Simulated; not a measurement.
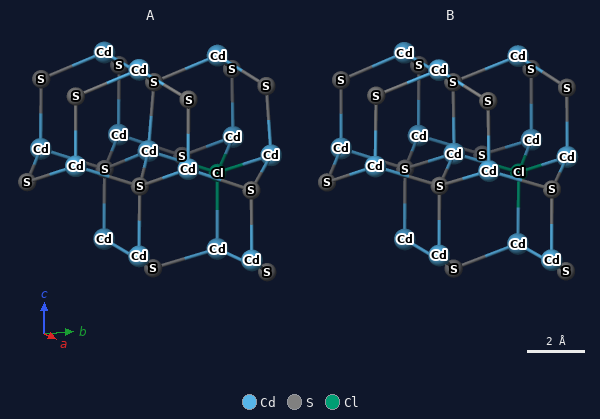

Two geometries of a defect cell of composition Cd₄₈S₄₇Cl (cell charge −1), drawn at one scale. One is the start of a relaxation, the other its converged end. Style: ball-and-stick. Shown: the atoms within 5.8 Å of the atom that moves most (axes of the cell of the calculation (origin shifted)), slightly off an axis.

These are results of an electronic-structure code, DFT, PBEsol, PAW, plane waves, not measurements. Set-up: plane-wave cutoff 420 eV; k-point mesh 1 × 1 × 1; mesh shifted by (0.25, 0.25, 0.25); no spin polarisation; atoms relaxed in a fixed cell; force threshold 0.03 eV/Å; at most 80 steps.

> Which of the two is the end point?

Structure A is the relaxed one. The energy falls by 0.788 eV per cell of the calculation in 3 geometry steps. Largest force component: 0.89 eV/Å at the start, 0.022 eV/Å at the end. The atom that moves furthest is a Cd atom (0.23 Å roughly along [0 −2 1]). By element the largest moves are Cd 0.23 Å, S 0.08 Å, Cl 0.07 Å. The cell stays as it was. Some distances before and after: Cd–Cl 2.485 → 2.727 Å, Cd–Cl 2.536 → 2.745 Å, Cd–Cl 2.577 → 2.754 Å, Cd–Cl 2.568 → 2.736 Å. Bond angles that change, for instance: S–Cd–Cl 111.6° → 104.4°, Cd–S–Cd 110.8° → 104.3°, S–Cd–S 107.4° → 113.7°.

Limits of the set-up: the cell is charged, on a uniform background, and energies carry no finite-size correction.

The PBEsol relaxation behind this (96 atoms in its input) took 11 s (wall time) on one NVIDIA GB300 GPU, with 8 threads of Arm Neoverse V2. Command: `dft run in.yaml --threads 8 --pin off --max-ram 118750MiB --runs-dir r --events-out ev --progress --plain --backend cuda --devices 0,`. The host was shared, and the program was a development build.
